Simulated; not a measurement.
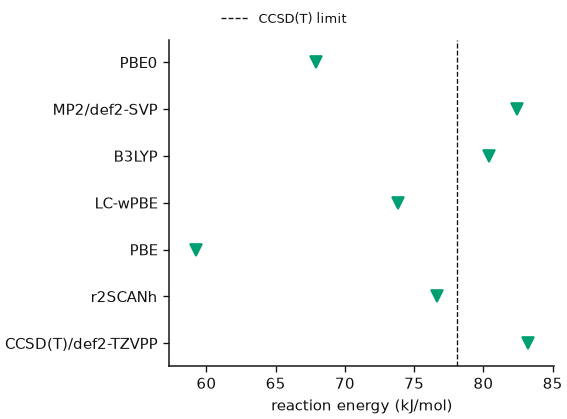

Electronic reaction energy of Si₂H₅O₃F (O[Si](O)(F)O[SiH3]) + H₂Se ([SeH2]) → SiH₃SeO₂F (O[Si](O)(F)[SeH]) + SiH₄O (O[SiH3]) (SMILES in brackets) at several levels (functionals in def2-TZVPP unless a basis is named), isolated molecules at PBE0-D4 triple-zeta geometries, minima by their frequencies, no zero-point or thermal terms. The line is frozen-core CCSD(T) at the basis limit (MP2 extrapolated from triple and quadruple zeta, plus CCSD(T) less MP2 in a smaller set). The distance of MP2/def2-SVP and CCSD(T)/def2-TZVPP to the limit includes basis error. The limit lies 5.1 kJ/mol from CCSD(T)/def2-TZVPP, so the line itself is uncertain by a part of that.

Question: What do zero-point energy and temperature add?

Answer: Zero-point change 6.8 kJ/mol; at 298.15 K and 1 bar the CCSD(T) limit plus thermal terms gives an enthalpy of reaction of 83.8 and a free energy of 83.3 kJ/mol (harmonic PBE0-D4 modes, ideal gas).

Question: Give the values.

Answer:
| level | kJ/mol | less CCSD(T) limit |
| --- | --- | --- |
| PBE0 | 67.9 | −10.2 |
| MP2/def2-SVP | 82.5 | 4.4 |
| B3LYP | 80.4 | 2.4 |
| LC-wPBE | 73.8 | −4.3 |
| PBE | 59.2 | −18.8 |
| r2SCANh | 76.6 | −1.4 |
| CCSD(T)/def2-TZVPP | 83.2 | 5.1 |
| CCSD(T) limit | 78.1 | 0.0 |

Known limits of this run: no scalar relativity up to krypton; outer-core shells are correlated without core-valence functions, which makes the correlated values less sure; one conformer of each flexible molecule.
